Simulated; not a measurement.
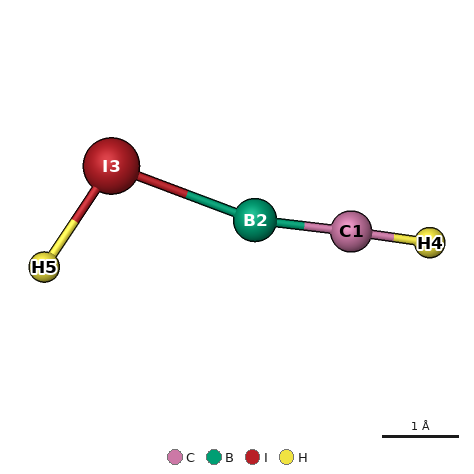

Computed geometry: PBE0-D4/def2-TZVP optimisation. No frequency run is at hand to confirm it as a minimum.

Give these bond angles: B2–C1–H4, C1–B2–I3, B2–I3–H5.

```tsv
angle	degrees
B2–C1–H4	178.7
C1–B2–I3	166.0
B2–I3–H5	104.3
```

Timing: the PBE0-D4/def2-TZVP run behind this (5 atoms in its input) needed 17 s on 2 threads of Arm Neoverse V1. The host was shared, and the program was a development build.
